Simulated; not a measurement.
# Layer-resolved density of states of H/Ni(111)

The density of states of H/Ni(111), projected onto the atoms of each layer (PBE, 6 × 6 k-points in the plane). Symbols along the top name the layers, the dashed line is the Fermi level. The brightest or darkest 1 % of values share one colour.

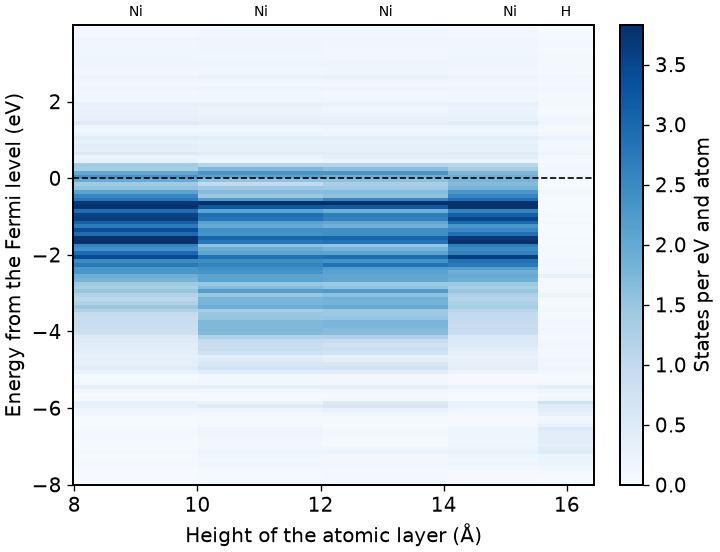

The filled H states in this window gather around −6.8 eV: 42 % of them lie within 0.75 eV of it. Within 1 eV of the Fermi level the Ni layers at 9.0 and 15.1 Å have the most states, 1.78 per eV and atom, and the H layer at 16.0 Å (one atom a cell, where full layers have four) the fewest, 0.08. There is one H atom to 21.5 Å² of surface. H sits on the upper face alone, in fcc hollows; whether it would rather sit elsewhere isn't told here. The lower face is bare.

Values given without a source come from calculations.

Measured cost: 5.8 min on 4 threads of Arm Neoverse V1, shared host (relaxation of atoms and DOS, PBE, spin-polarised, Ni16H, 17 atoms, k-mesh 6×6×1, cutoff 420 eV).
